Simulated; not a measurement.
## Br on Cr(110): change of the work function

How does Br on the longbridge site change the work function of Cr(110) as the layer fills?

Main program and level: unnamed code; plane-wave DFT, PBE, built-in PAW, in the first sound run; inputs show where later runs differ.

### Step 1. The structure

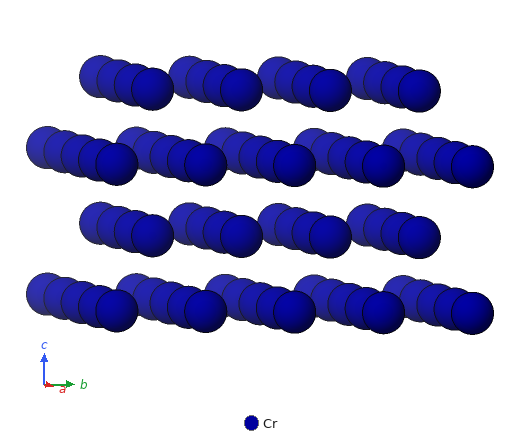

Start, viewed from the side, with the c axis up; chromium blue. 4×4×1 cells are drawn. Some periodic images of atoms are drawn too.

The cell holds 4 atoms: 4 Cr. Cell: a = 2.494 Å, b = 2.494 Å, c = 24.109 Å, α = 90.0°, β = 90.0°, γ = 70.5°. Vacuum lies along c.

### Step 2. The clean slab

The bare slab comes first, as the zero from which every change is counted. The two lowest layers are held at bulk places and the upper ones relax. The dipole correction removes the false field that a one-sided slab makes across the periodic vacuum, so each face gets a flat vacuum level of its own.

Contents of input.yaml:

```yaml
crystal:
  lattice:
    - [2.0364675298, -1.44, 0.0]
    - [2.0364675298, 1.44, 0.0]
    - [0.0, 0.0, 24.1094025895]
  atoms:
    - { symbol: Cr, position: [0.0, 0.0, 0.3732983415] }
    - { symbol: Cr, position: [0.5, 0.5, 0.4577661138] }
    - { symbol: Cr, position: [0.0, 0.0, 0.5422338862] }
    - { symbol: Cr, position: [0.5, 0.5, 0.6267016585] }
kpoints:
  mp_grid: { grid: [13, 13, 1] }
hamiltonian:
  xc: pbe
scf:
  occupations: { method: fermi_dirac, width: 0.1 }
  convergence: { dr2_threshold: 1.0e-08 }
efield:
  axis: 3
  dipole_correction: true
  ramp_position: 0.97
  ramp_width: 0.06
relax:
  f_tol: 0.02
  max_steps: 60
  constraints: [{ sites: [0, 1] }]
output:
  write_potential: true
  write_density: true
  volumetric_format: npy
```

Launch:

```bash
dft run input.yaml --threads 4 --pin off --max-ram 12288MiB --backend cpu --events-out ev --progress --plain --runs-dir out
```

Numbers of over 12 decimals in the logs are rounded to 6 here.

The program printed:

```text
Engine: dft, aarch64-unknown-linux-gnu
Pseudopotentials: kind: paw
Pseudopotential: Cr, paw, valence charge 14, recommended cutoff 420 eV (normal), Cr.paw
Functional definition: PBE
  parameter kappa = 0.804
  parameter beta = 0.066725
  exchange = pbe_x(kappa = kappa, mu = beta*pi^2/3)
  correlation = pbe_c(beta = beta)
Crystal: 4 atoms, lattice volume = 141.402 Å³
Basis set: ecut = 420 eV, 2751 PW (Γ), exchange–correlation on 36×36×324 points (8 copies of the dense FFT grid, shifted against one another)
Bands: 34, of which v1, the nominal top of the filled ones, is band 28 counted from 1 (27 counted from 0)
Symmetry: 4 space group operations
k-points: 49 of 169
Non-local potential: Cr, projectors of the file, l = 0: 3, l = 1: 2, l = 2: 3, l = 3: 1
PAW form: soft (Blöchl's): semilocal exchange-correlation on the pseudo side does not see the compensation charge
PAW one-centre angular grid: Cr, 590 points (default); XC on 64 Gauss nodes
Initial density: superposition of atomic densities (neutral atoms: chi_scale 0, normalization atom), corrected by the library's trained network
Initial wavefunctions: pseudopotential atomic-orbital guess
Functional: x = pbe(κ = 0.804, μ = 0.219515), c = pbe(β = 0.066725)
SCF iter   1: F=—  HF=-13508.516824 eV  |F-HF|=—  |Δ(HF+E_count)|=         —  Δρ=2.68e-3  dr2=6.33e-2  ethr=1.77e-3  p=0.000 e·Å  D=3.33e-13 V/Å  ΔV_dip=-0.00 eV  dr2_dipole=5.96e-9  V_vac-E_F(+/−)=4.45/4.45 eV  ⟨swp⟩=7.8  Hψ=16659  notcnv=0
efield: sawtooth ramp at fractional position 0.9700 (set: `efield.ramp_position`, or a place that a band, a saddle search or an elastic batch's reference lends), width 0.0600; the density the first Hamiltonian is built on has a dipole p = 0.000 e·Å; the dipole correction subtracts the counter field D = 3.33e-13 V/Å, which shifts the + side's vacuum level by -0.00 eV against the − side's; the planar-averaged density in the ramp window peaks in size at 2.1e-5 e/Å³
automatic band count: the SCF goes on with 40 bands, as 34 were too few: the levels above may hold too much charge
preconditioner: auto → LDOS  [metal: Δε(μ)=0.010 eV  Ē_g=4.004 eV  σ=0.100 eV  W_gap=0.03  n_scr=16 (ndim 8)  ℏωp=15.3 eV  f_vac=0.593  D(μ)=4.70/eV (n_scr^D=18)  β→1.0]
SCF iter   2: F=—  HF=-13508.521061 eV  |F-HF|=—  |Δ(HF+E_count)|=   4.24e-3  Δρ=3.70e-3  dr2=1.79e-2  ethr=1.13e-4  p=-0.000 e·Å  D=-2.60e-5 V/Å  ΔV_dip=0.00 eV  dr2_dipole=1.58e-7  V_vac-E_F(+/−)=4.82/4.82 eV  ⟨swp⟩=2.3  Hψ=3973  notcnv=0
SCF iter   3: F=—  HF=-13508.517203 eV  |F-HF|=—  |Δ(HF+E_count)|=   3.86e-3  Δρ=1.58e-3  dr2=4.54e-3  ethr=3.19e-5  p=0.000 e·Å  D=7.11e-7 V/Å  ΔV_dip=-0.00 eV  dr2_dipole=3.47e-9  V_vac-E_F(+/−)=4.80/4.80 eV  ⟨swp⟩=3.1  Hψ=4195  notcnv=0
SCF iter   4: F=—  HF=-13508.516853 eV  |F-HF|=—  |Δ(HF+E_count)|=   3.50e-4  Δρ=3.38e-4  dr2=4.56e-4  ethr=8.10e-6  p=0.000 e·Å  D=4.75e-6 V/Å  ΔV_dip=-0.00 eV  dr2_dipole=1.50e-8  V_vac-E_F(+/−)=4.84/4.84 eV  ⟨swp⟩=1.7  Hψ=2113  notcnv=0
SCF iter   5: F=—  HF=-13508.516866 eV  |F-HF|=—  |Δ(HF+E_count)|=   1.23e-5  Δρ=8.97e-5  dr2=3.52e-5  ethr=8.15e-7  p=0.000 e·Å  D=2.85e-6 V/Å  ΔV_dip=-0.00 eV  dr2_dipole=7.07e-8  V_vac-E_F(+/−)=4.89/4.89 eV  ⟨swp⟩=2.1  Hψ=2730  notcnv=0
SCF iter   6: F=—  HF=-13508.516806 eV  |F-HF|=—  |Δ(HF+E_count)|=   6.00e-5  Δρ=8.55e-5  dr2=2.34e-5  ethr=6.29e-8  p=0.000 e·Å  D=3.48e-6 V/Å  ΔV_dip=-0.00 eV  dr2_dipole=2.35e-8  V_vac-E_F(+/−)=4.90/4.90 eV  ⟨swp⟩=3.2  Hψ=3222  notcnv=0
SCF iter   7: F=—  HF=-13508.516806 eV  |F-HF|=—  |Δ(HF+E_count)|=   1.92e-7  Δρ=2.01e-5  dr2=9.11e-7  ethr=4.18e-8  p=0.000 e·Å  D=7.18e-7 V/Å  ΔV_dip=-0.00 eV  dr2_dipole=2.06e-9  V_vac-E_F(+/−)=4.90/4.90 eV  ⟨swp⟩=2.0  Hψ=2579  notcnv=0
SCF iter   8: F=—  HF=-13508.516794 eV  |F-HF|=—  |Δ(HF+E_count)|=   1.20e-5  Δρ=1.43e-5  dr2=4.53e-7  ethr=1.63e-9  p=0.000 e·Å  D=8.80e-7 V/Å  ΔV_dip=-0.00 eV  dr2_dipole=3.27e-9  V_vac-E_F(+/−)=4.90/4.90 eV  ⟨swp⟩=3.2  Hψ=3499  notcnv=0
SCF iter   9: F=—  HF=-13508.516794 eV  |F-HF|=—  |Δ(HF+E_count)|=   9.91e-8  Δρ=5.40e-6  dr2=9.90e-8  ethr=8.09e-10  p=0.000 e·Å  D=3.07e-7 V/Å  ΔV_dip=-0.00 eV  dr2_dipole=9.63e-11  V_vac-E_F(+/−)=4.90/4.90 eV  ⟨swp⟩=2.3  Hψ=2534  notcnv=0
SCF iter  10: F=-13508.516794 eV  HF=-13508.516794 eV  |F-HF|=2.22e-9  |Δ(HF+E_count)|=   4.25e-8  Δρ=1.42e-6  dr2=5.28e-9  ethr=1.79e-11  p=0.000 e·Å  D=1.45e-7 V/Å  ΔV_dip=-0.00 eV  dr2_dipole=1.82e-12  V_vac-E_F(+/−)=4.90/4.90 eV  ⟨swp⟩=8.4  Hψ=12603  notcnv=0
SCF 1 converged in 10 iterations: F = -13508.516794 eV  dr2 = 5.28e-9
  greatest PAW one-centre occupation: 1.000 electrons in one spin orbital (limit 2), on the Cr atom at site 2 (counted from 0), in its partial waves of l = 0
relax step   1: F+E_penalty+E_count = -13508.51679399 eV  Δ(F+E_penalty+E_count) = +0.000e0 eV  max|allowed force component| = 7.151e-1 eV/Å  Δτ_max = 0.0000 Å  (10 SCF iters, accepted)
Bands: 40, of which v1, the nominal top of the filled ones, is band 28 counted from 1 (27 counted from 0)
Initial density: handed on by an earlier stage of this run
Initial wavefunctions: those handed on with the density
iter 1 solved again at ethr=1.77e-3 eV; its pass at ethr=3.10e-3 eV (dr2=9.91e-1 eV) is discarded
SCF iter   1: F=—  HF=-13508.594516 eV  |F-HF|=—  |Δ(HF+E_count)|=         —  Δρ=1.47e-2  dr2=9.34e-1  ethr=1.77e-3  p=-0.000 e·Å  D=-5.49e-7 V/Å  ΔV_dip=0.00 eV  dr2_dipole=8.57e-2  V_vac-E_F(+/−)=4.91/4.91 eV  ⟨swp⟩=1.0  Hψ=7306  notcnv=0
efield: sawtooth ramp at fractional position 0.9700 (set: `efield.ramp_position`, or a place that a band, a saddle search or an elastic batch's reference lends), width 0.0600; the density the first Hamiltonian is built on has a dipole p = -0.000 e·Å; the dipole correction subtracts the counter field D = -5.49e-7 V/Å, which shifts the + side's vacuum level by +0.00 eV against the − side's; the planar-averaged density in the ramp window peaks in size at 3.7e-6 e/Å³
preconditioner: auto → LDOS  [metal: Δε(μ)=0.030 eV  Ē_g=4.082 eV  σ=0.100 eV  W_gap=0.07  n_scr=16 (ndim 8)  ℏωp=15.3 eV  f_vac=0.595  D(μ)=4.94/eV (n_scr^D=18)  β→1.0]
SCF iter   2: F=—  HF=-13508.575726 eV  |F-HF|=—  |Δ(HF+E_count)|=   1.88e-2  Δρ=8.58e-3  dr2=1.33e-1  ethr=1.67e-3  p=0.001 e·Å  D=1.35e-3 V/Å  ΔV_dip=-0.03 eV  dr2_dipole=1.03e-3  V_vac-E_F(+/−)=4.90/4.93 eV  ⟨swp⟩=2.0  Hψ=2406  notcnv=0
SCF iter   3: F=—  HF=-13508.564883 eV  |F-HF|=—  |Δ(HF+E_count)|=   1.08e-2  Δρ=5.37e-3  dr2=4.19e-2  ethr=2.37e-4  p=0.003 e·Å  D=4.40e-3 V/Å  ΔV_dip=-0.11 eV  dr2_dipole=9.32e-4  V_vac-E_F(+/−)=4.81/4.91 eV  ⟨swp⟩=2.1  Hψ=3209  notcnv=0
[...]
SCF iter   7: F=—  HF=-13508.560592 eV  |F-HF|=—  |Δ(HF+E_count)|=   1.21e-5  Δρ=1.22e-4  dr2=2.50e-5  ethr=2.96e-7  p=0.003 e·Å  D=3.34e-3 V/Å  ΔV_dip=-0.08 eV  dr2_dipole=1.44e-6  V_vac-E_F(+/−)=4.83/4.92 eV  ⟨swp⟩=2.1  Hψ=2436  notcnv=0
SCF iter   8: F=—  HF=-13508.560547 eV  |F-HF|=—  |Δ(HF+E_count)|=   4.57e-5  Δρ=1.62e-5  dr2=1.13e-6  ethr=4.47e-8  p=0.003 e·Å  D=3.38e-3 V/Å  ΔV_dip=-0.08 eV  dr2_dipole=1.36e-7  V_vac-E_F(+/−)=4.83/4.92 eV  ⟨swp⟩=2.1  Hψ=2677  notcnv=0
SCF iter   9: F=—  HF=-13508.560547 eV  |F-HF|=—  |Δ(HF+E_count)|=   3.89e-7  Δρ=1.17e-5  dr2=6.14e-7  ethr=2.02e-9  p=0.003 e·Å  D=3.38e-3 V/Å  ΔV_dip=-0.08 eV  dr2_dipole=1.44e-7  V_vac-E_F(+/−)=4.83/4.92 eV  ⟨swp⟩=2.8  Hψ=3537  notcnv=0
SCF iter  10: F=—  HF=-13508.560547 eV  |F-HF|=—  |Δ(HF+E_count)|=   1.26e-7  Δρ=2.81e-6  dr2=1.79e-8  ethr=1.10e-9  p=0.003 e·Å  D=3.37e-3 V/Å  ΔV_dip=-0.08 eV  dr2_dipole=3.28e-9  V_vac-E_F(+/−)=4.83/4.92 eV  ⟨swp⟩=1.3  Hψ=2014  notcnv=0
SCF iter  11: F=-13508.560547 eV  HF=-13508.560547 eV  |F-HF|=6.37e-11  |Δ(HF+E_count)|=   3.82e-8  Δρ=9.69e-7  dr2=3.52e-9  ethr=1.79e-11  p=0.003 e·Å  D=3.37e-3 V/Å  ΔV_dip=-0.08 eV  dr2_dipole=2.25e-11  V_vac-E_F(+/−)=4.83/4.92 eV  ⟨swp⟩=9.7  Hψ=11735  notcnv=0
SCF 2 converged in 11 iterations: F = -13508.560547 eV  dr2 = 3.52e-9
relax step   2: F+E_penalty+E_count = -13508.56054730 eV  Δ(F+E_penalty+E_count) = -4.375e-2 eV  max|allowed force component| = 3.257e-1 eV/Å  Δτ_max = 0.1016 Å  (11 SCF iters, accepted)
iter 1 solved again at ethr=3.70e-4 eV; its pass at ethr=3.10e-3 eV (dr2=2.07e-1 eV) is discarded
SCF iter   1: F=—  HF=-13508.579677 eV  |F-HF|=—  |Δ(HF+E_count)|=         —  Δρ=7.65e-3  dr2=2.02e-1  ethr=3.70e-4  p=0.003 e·Å  D=3.37e-3 V/Å  ΔV_dip=-0.08 eV  dr2_dipole=1.86e-3  V_vac-E_F(+/−)=4.84/4.92 eV  ⟨swp⟩=1.4  Hψ=6567  notcnv=0
efield: sawtooth ramp at fractional position 0.9700 (set: `efield.ramp_position`, or a place that a band, a saddle search or an elastic batch's reference lends), width 0.0600; the density the first Hamiltonian is built on has a dipole p = 0.003 e·Å; the dipole correction subtracts the counter field D = 3.37e-3 V/Å, which shifts the + side's vacuum level by -0.08 eV against the − side's; the planar-averaged density in the ramp window peaks in size at 1.0e-5 e/Å³
preconditioner: auto → LDOS  [metal: Δε(μ)=0.035 eV  Ē_g=4.117 eV  σ=0.100 eV  W_gap=0.09  n_scr=16 (ndim 8)  ℏωp=15.3 eV  f_vac=0.597  D(μ)=4.76/eV (n_scr^D=18)  β→1.0]
SCF iter   2: F=—  HF=-13508.573890 eV  |F-HF|=—  |Δ(HF+E_count)|=   5.79e-3  Δρ=4.97e-3  dr2=5.15e-2  ethr=3.60e-4  p=0.004 e·Å  D=5.07e-3 V/Å  ΔV_dip=-0.12 eV  dr2_dipole=2.18e-4  V_vac-E_F(+/−)=4.80/4.92 eV  ⟨swp⟩=2.0  Hψ=2591  notcnv=0
SCF iter   3: F=—  HF=-13508.570807 eV  |F-HF|=—  |Δ(HF+E_count)|=   3.08e-3  Δρ=2.35e-3  dr2=8.10e-3  ethr=9.20e-5  p=0.005 e·Å  D=6.14e-3 V/Å  ΔV_dip=-0.15 eV  dr2_dipole=3.06e-5  V_vac-E_F(+/−)=4.77/4.92 eV  ⟨swp⟩=2.0  Hψ=2929  notcnv=0
SCF iter   4: F=—  HF=-13508.570057 eV  |F-HF|=—  |Δ(HF+E_count)|=   7.49e-4  Δρ=4.11e-4  dr2=5.18e-4  ethr=1.45e-5  p=0.004 e·Å  D=5.72e-3 V/Å  ΔV_dip=-0.14 eV  dr2_dipole=6.11e-5  V_vac-E_F(+/−)=4.78/4.92 eV  ⟨swp⟩=2.1  Hψ=2576  notcnv=0
SCF iter   5: F=—  HF=-13508.570017 eV  |F-HF|=—  |Δ(HF+E_count)|=   4.10e-5  Δρ=1.48e-4  dr2=1.09e-4  ethr=9.25e-7  p=0.005 e·Å  D=5.78e-3 V/Å  ΔV_dip=-0.14 eV  dr2_dipole=2.23e-5  V_vac-E_F(+/−)=4.78/4.92 eV  ⟨swp⟩=2.4  Hψ=2754  notcnv=0
SCF iter   6: F=—  HF=-13508.570029 eV  |F-HF|=—  |Δ(HF+E_count)|=   1.23e-5  Δρ=1.75e-4  dr2=4.43e-5  ethr=1.94e-7  p=0.005 e·Å  D=5.87e-3 V/Å  ΔV_dip=-0.14 eV  dr2_dipole=9.81e-7  V_vac-E_F(+/−)=4.78/4.92 eV  ⟨swp⟩=2.1  Hψ=2743  notcnv=0
SCF iter   7: F=—  HF=-13508.569960 eV  |F-HF|=—  |Δ(HF+E_count)|=   6.85e-5  Δρ=5.94e-5  dr2=5.95e-6  ethr=7.90e-8  p=0.005 e·Å  D=5.90e-3 V/Å  ΔV_dip=-0.14 eV  dr2_dipole=1.61e-7  V_vac-E_F(+/−)=4.78/4.92 eV  ⟨swp⟩=2.6  Hψ=2871  notcnv=0
SCF iter   8: F=—  HF=-13508.569946 eV  |F-HF|=—  |Δ(HF+E_count)|=   1.40e-5  Δρ=1.16e-5  dr2=4.05e-7  ethr=1.06e-8  p=0.005 e·Å  D=5.93e-3 V/Å  ΔV_dip=-0.14 eV  dr2_dipole=6.26e-8  V_vac-E_F(+/−)=4.78/4.92 eV  ⟨swp⟩=2.1  Hψ=2827  notcnv=0
SCF iter   9: F=—  HF=-13508.569947 eV  |F-HF|=—  |Δ(HF+E_count)|=   2.45e-7  Δρ=1.12e-5  dr2=2.27e-7  ethr=7.24e-10  p=0.005 e·Å  D=5.94e-3 V/Å  ΔV_dip=-0.14 eV  dr2_dipole=2.05e-8  V_vac-E_F(+/−)=4.78/4.92 eV  ⟨swp⟩=3.1  Hψ=4035  notcnv=0
SCF iter  10: F=—  HF=-13508.569947 eV  |F-HF|=—  |Δ(HF+E_count)|=   1.97e-8  Δρ=3.17e-6  dr2=1.19e-8  ethr=4.06e-10  p=0.005 e·Å  D=5.95e-3 V/Å  ΔV_dip=-0.14 eV  dr2_dipole=3.29e-10  V_vac-E_F(+/−)=4.78/4.92 eV  ⟨swp⟩=1.7  Hψ=2227  notcnv=0
SCF iter  11: F=-13508.569947 eV  HF=-13508.569947 eV  |F-HF|=5.13e-10  |Δ(HF+E_count)|=   4.55e-9  Δρ=1.17e-6  dr2=2.73e-9  ethr=1.79e-11  p=0.005 e·Å  D=5.95e-3 V/Å  ΔV_dip=-0.14 eV  dr2_dipole=8.73e-11  V_vac-E_F(+/−)=4.78/4.92 eV  ⟨swp⟩=9.8  Hψ=11745  notcnv=0
SCF 3 converged in 11 iterations: F = -13508.569947 eV  dr2 = 2.73e-9
relax step   3: F+E_penalty+E_count = -13508.56994659 eV  Δ(F+E_penalty+E_count) = -9.399e-3 eV  max|allowed force component| = 8.823e-3 eV/Å  Δτ_max = 0.0583 Å  (11 SCF iters, accepted)
NSCF: frozen V_eff on 49 k-points
the search or the solves at the SCF's close seem to have found levels that the self-consistency loop had missed (the run counts 1). By its estimate they hold under 1e-12 electrons; where the run keeps them, the occupations were computed again with them
SCF converged after 11 iterations
Free energy (F): -13508.569947 eV
Harris-Foulkes:  -13508.569947 eV  (|F-HF|=5.13e-10)
Internal energy: -13508.414511 eV  (E = F + TS)
E sigma→0 (E₀):  -13508.492229 eV
Entropy (-TS):   -0.155436 eV (-38.859 meV/atom)
Fermi energy:    3.227276 eV
Dipole field:    D = 0.005965 V/Å  (p = 0.004661 e·Å, saw-weighted, corrected)
Work function:   Φ+ = 4.7768 eV   Φ− = 4.9207 eV
Levels:          The Fermi level and band energies are counted from a zero that moves with the ramp; work functions are not
--- Per-component energies (eV) ---
  E_band       = -1477.804186
  E_kinetic    = 1368.867651
  E_local      = -93956.198796  (includes V_loc(G=0)·N_el)
  E_nonlocal   = 316.433781
  E_hartree    = 46231.265078
  E_xc         = -556.814890
  E_vxc        = -710.091734  (∫ρ·V_xc dr)
  E_paw        = -4780.616564  (= ΣΔE_a)
  E_vpaw       = -959.365635  (= ΣTr[D̂ρ^β])
  E_aug_tail   = 0.001475  (compensation charges beyond the density's cutoff)
  E_efield     = 0.000014  (sawtooth field / dipole correction)
  E_vefield    = 0.015604  (∫n·V_field dr)
  E_ewald      = 37868.647742
  E_smearing   = -0.155436  (= −TS)
  E_closure    = -0.000000  (closes the sum)
  Σ components = -13508.569947   (vs F -13508.569947, Δ=0.00e0)
--- Forces (eV/Å), atoms counted from 1 ---
  atom   1  Cr     0.00000000     0.00000000     0.65880288
  atom   2  Cr    -0.00000000     0.00000000    -0.66608410
  atom   3  Cr    -0.00000000     0.00000000    -0.00154369
  atom   4  Cr     0.00000000     0.00000000     0.00882267
  max |Σ_I F_I| component: 2.23e-6 eV/Å
--- Band table (eV; the first three rows and the last of 49) ---
  k-point 0: bands = [... 24 lower, 2.2490, 2.3211, 2.3956, 2.4677, 3.1352, 3.4749, 4.0359, 4.0533, ... 8 higher]
  k-point 1: bands = [... 24 lower, 2.1096, 2.2894, 2.4584, 2.6592, 2.9276, 3.5174, 3.6970, 3.9791, ... 8 higher]
  k-point 2: bands = [... 24 lower, 2.0139, 2.1469, 2.4196, 2.7084, 2.9658, 3.1035, 3.8839, 3.9304, ... 8 higher]
  k-point 48: bands = [... 24 lower, 2.0891, 3.4118, 3.5656, 4.0576, 4.1540, 4.2936, 4.7310, 5.1561, ... 8 higher]
--- Relaxed structure (3 steps of the walk, 3 accepted, 0 SCFs on fresh bases) ---
  F+E_penalty+E_count = -13508.56994659 eV   max|allowed force component| = 8.823e-3 eV/Å
  atoms:
    - { symbol: Cr, position: [0.0, 0.0, 0.3732983415] }
    - { symbol: Cr, position: [0.500000, 0.500000, 0.4577661138] }
    - { symbol: Cr, position: [-1.087563517112449e-18, -1.087563517112449e-18, 0.541131] }
    - { symbol: Cr, position: [0.500000, 0.500000, 0.620068] }
```

Run time: 28 s. Hardware: 4 threads of Arm Neoverse V1, shared host; peak memory 0.55 GiB.

This run has no spin polarisation, although Cr can carry a moment.

Relaxation path:

| step | energy less that of the first step (eV) | largest force component (eV/Å) |
| --- | --- | --- |
| 1 | 0.0000 | 0.7151 |
| 2 | -0.0438 | 0.3257 |
| 3 | -0.0532 | 0.0088 |

The run keeps the 4 symmetry operations that it works with, so distortions that break them were not tested.

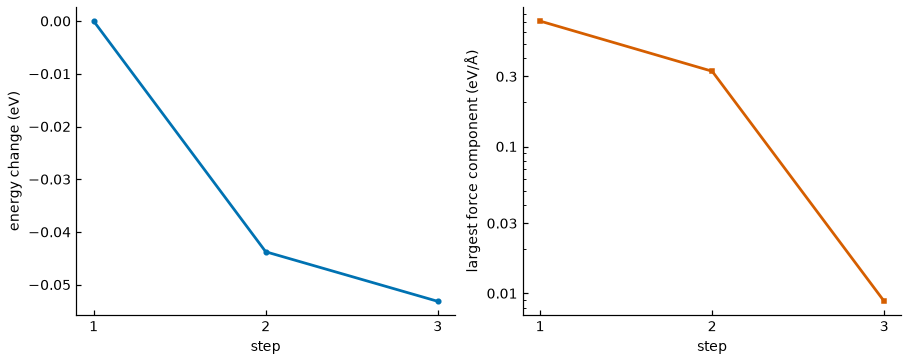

Energy and largest force along the relaxation.

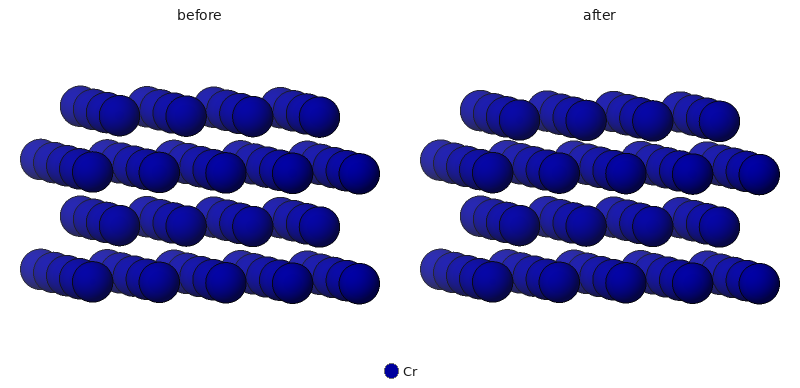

The structure before and after the relaxation, drawn at the same scale.

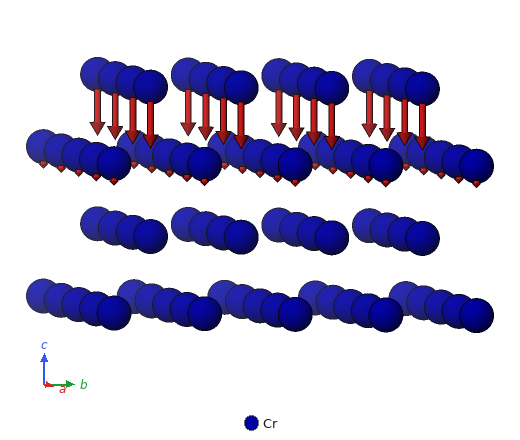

Displacements in the relaxation, exaggerated; the longest in the cell stands for 0.16 Å. 4×4×1 cells are drawn. Some periodic images of atoms are drawn too.

The atoms that moved most (Å):

| atom | dx | dy | dz | length |
| --- | --- | --- | --- | --- |
| Cr4 | 0.000 | 0.000 | -0.160 | 0.160 |
| Cr3 | 0.000 | 0.000 | -0.027 | 0.027 |

The relaxed structure:

```xyz
4
Lattice="2.0365 -1.4400 0.0000 2.0365 1.4400 0.0000 0.0000 0.0000 24.1094" Properties=species:S:1:pos:R:3
Cr    0.0000    0.0000    9.0000
Cr    2.0365    0.0000   11.0365
Cr    0.0000    0.0000   13.0463
Cr    2.0365    0.0000   14.9495
```

This step gave:

- energy at zero smearing: -13508.4922 eV
- work function, upper face: 4.777 eV
- work function, lower face: 4.921 eV
- dipole along the normal: 0.004661 e·Å
- step between the vacuum levels: -0.1438 eV

Running mean over 2.036 Å of the planar mean; the ramp of the sawtooth is left out. Table of electron's electrostatic potential energy less the Fermi level by z:

| z (Å) | electron's electrostatic potential energy less the Fermi level (eV) |
| --- | --- |
| 4 | 4.92 |
| 6 | 4.82 |
| 8 | -3.33 |
| 10 | -9.81 |
| 12 | -10.2 |
| 14 | -11.1 |
| 16 | -2.88 |
| 18 | 4.69 |
| 20 | 4.78 |

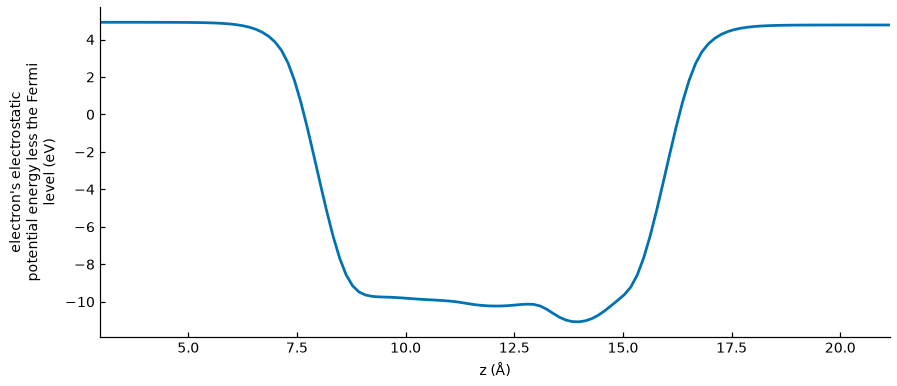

Electron's electrostatic potential energy less the Fermi level against z.

The relaxation took 3 steps and lowered the energy by 0.053 eV; the largest force on the free atoms ends at 0.0088 eV/Å.

The work function of the upper face is 4.78 eV.

(Continued in part 2 of 5.)

[Logs are printed without paths, hosts, clocks, repeated set-up lines and the standing remarks that a program may print on its own settings, such as how far it seeks lower states.]

[Hosts, paths, dates, database ids (printed as entryN), source tags and the programs' standing remarks are cut or masked in the printed files.]

[Maps of the electrostatic potential energy from the program leave out the sawtooth potential of an applied field or a dipole correction, so their vacuum need not be flat; planar profiles and work functions include it.]
